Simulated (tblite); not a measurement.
# IPEA1-xTB (GBe ε = 80.2, born kernel p16) run of CH3NSSi (SMILES N#C[SiH2]S)

Aim: the energy difference between two shapes of CH3NSSi at IPEA1-xTB (GBe ε = 80.2, born kernel p16), from 2 runs. The job is set up through an ASE script.

The calculation is run with tblite 0.8.0.

### 1 Starting point

CH3NSSi: 7 atoms, total charge 0, spin state singlet. As SMILES, `N#C[SiH2]S`. The shape is that of a GFN2-xTB optimisation. This is one conformer, not always the lowest.

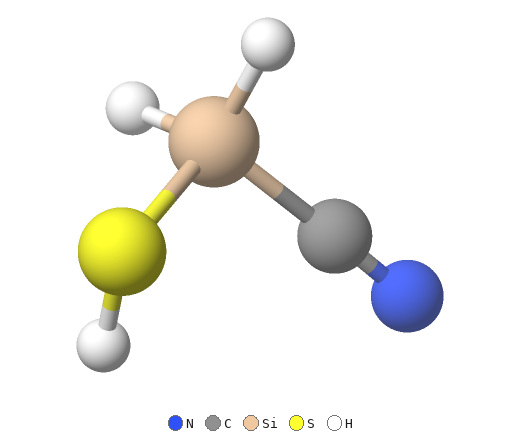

The structure, seen from a chosen angle (nitrogen blue, carbon grey, silicon light orange, sulfur yellow, hydrogen white).

### 2 A single-point energy at IPEA1-xTB (GBe ε = 80.2, born kernel p16)

The input, xtb_job.py:

```python
"""IPEA1-xTB single point with ASE"""
import json
import numpy as np
from ase import Atoms
from tblite.ase import TBLite
from ase.units import kcal, mol as mol_
from ase.units import Debye

system = Atoms(
    symbols=["N", "C", "Si", "S", "H", "H", "H"],
    positions=[
        [-0.692090, -2.229480, 1.051160],
        [-0.218900, -1.230540, 0.752350],
        [0.533280, 0.394120, 0.223120],
        [-0.906730, 1.380500, -1.029640],
        [1.732750, 0.076270, -0.540970],
        [0.699910, 1.252390, 1.380880],
        [-1.148210, 0.356730, -1.836900],
    ],
)
start = system.get_positions()

system.calc = TBLite(method="IPEA1-xTB", charge=0, solvation=("gbe", 80.2, "p16"))
print(f"E: {system.get_potential_energy() / (kcal / mol_):.6f} kcal/mol")
print(f"Dipole: {np.linalg.norm(system.get_dipole_moment()) / Debye:.4f} D")
print("Charges:", np.round(system.get_charges(), 4))
json.dump(dict(energy=system.get_potential_energy(), forces=system.get_forces().tolist(), dipole=system.get_dipole_moment().tolist(), charges=system.get_charges().tolist(),
               symbols=system.get_chemical_symbols(), start=start.tolist(), final=system.positions.tolist()), open("results.json", "w"))
```

The run is started by

```sh
$ python xtb_job.py
```

The log of the run:

```text
------------------------------------------------------------
  cycle        total energy    energy error   density error
------------------------------------------------------------
      1     -13.25350100736  -1.3451424E+01   5.0109659E-01
      2     -13.15184003235   1.0166098E-01   4.6912357E-01
      3     -13.47500798282  -3.2316795E-01   2.3628488E-01
      4     -13.55368525626  -7.8677273E-02   5.6494768E-02
      5     -13.55839819698  -4.7129407E-03   1.7333193E-02
      6     -13.55909658793  -6.9839095E-04   1.9430775E-03
      7     -13.55910656263  -9.9746954E-06   5.0544043E-04
      8     -13.55910688134  -3.1871614E-07   2.6516427E-04
      9     -13.55910705969  -1.7834411E-07   7.9640167E-05
     10     -13.55910708219  -2.2500734E-08   8.5430928E-06
------------------------------------------------------------

 total:                                   0.004 sec
E: -8508.468152 kcal/mol
Dipole: 3.2889 D
Charges: [-0.2615  0.0852  0.2387 -0.1828 -0.0253 -0.0233  0.169 ]
```

Wall time 0.14 s (1 thread of Arm Neoverse V2, shared host).

### 3 The distorted shape at the same level

The input, job.py:

```python
import json
import numpy as np
from ase import Atoms
from tblite.ase import TBLite
from ase.units import Debye

system = Atoms(
    symbols=["N", "C", "Si", "S", "H", "H", "H"],
    positions=[
        [-0.779240, -2.181271, 1.007112],
        [-0.248739, -1.247972, 0.726497],
        [0.543451, 0.332291, -0.016306],
        [-0.892807, 1.331444, -0.990418],
        [1.923862, -0.006654, -0.476306],
        [0.734798, 1.359767, 1.458898],
        [-1.194786, 0.083153, -1.864659],
    ],
)
start = system.get_positions()

system.calc = TBLite(method="IPEA1-xTB", charge=0, solvation=("gbe", 80.2, "p16"))
print(f"Potential energy: {system.get_potential_energy():.6f} eV")
print(f"Dipole: {np.linalg.norm(system.get_dipole_moment()) / Debye:.4f} D")
for a, q in zip(system, system.get_charges()):
    print(f"{a.symbol}{a.index + 1} {q:+.4f}")
json.dump(dict(energy=system.get_potential_energy(), forces=system.get_forces().tolist(), dipole=system.get_dipole_moment().tolist(), charges=system.get_charges().tolist(),
               symbols=system.get_chemical_symbols(), start=start.tolist(), final=system.positions.tolist()), open("results.json", "w"))
```

The run is started by

```sh
$ python job.py
```

The log of the run:

```text
------------------------------------------------------------
  cycle        total energy    energy error   density error
------------------------------------------------------------
      1     -13.23484576984  -1.3453518E+01   5.0261994E-01
      2     -13.17751295308   5.7332817E-02   4.2640600E-01
      3     -13.39805482527  -2.2054187E-01   2.4077632E-01
      4     -13.48721110437  -8.9156279E-02   4.5849726E-02
      5     -13.49057629674  -3.3651924E-03   1.5830903E-02
      6     -13.49105850623  -4.8220949E-04   2.6865270E-03
      7     -13.49107667194  -1.8165711E-05   7.6238561E-04
      8     -13.49107763565  -9.6371195E-07   1.8552373E-04
      9     -13.49107770126  -6.5615456E-08   6.6532941E-05
     10     -13.49107771513  -1.3869972E-08   2.5549791E-06
------------------------------------------------------------

 total:                                   0.004 sec
Potential energy: -367.110924 eV
Dipole: 4.6179 D
N1 -0.2712
C2 +0.0760
Si3 +0.2365
S4 -0.0898
H5 -0.0336
H6 -0.0954
H7 +0.1775
```

Run time: 0.14 s. Hardware: 1 thread of Arm Neoverse V2, shared host.

### 4 What came out

Level: IPEA1-xTB (GBe ε = 80.2, born kernel p16).

| quantity | value |
| --- | --- |
| first shape: total energy | -13.55911 Eh |
| first shape: dipole moment | 3.29 D |
| first shape: largest force on an atom | 1.604 eV/Å |
| distorted shape: total energy | -13.49108 Eh |
| distorted shape: dipole moment | 4.62 D |
| distorted shape: largest force on an atom | 8.383 eV/Å |
| energy change with the atoms displaced | 1.851 eV |

In words: With the atoms displaced the energy rises by 1.85 eV (43 kcal/mol). The first shape isn't relaxed at this level, so the change isn't measured from a minimum. The largest force (first shape) is 1.60 eV/Å: the shape isn't a stationary point for this species at this level. Mulliken charges (distorted shape) run from -0.27 on N1 to +0.24 on Si3.
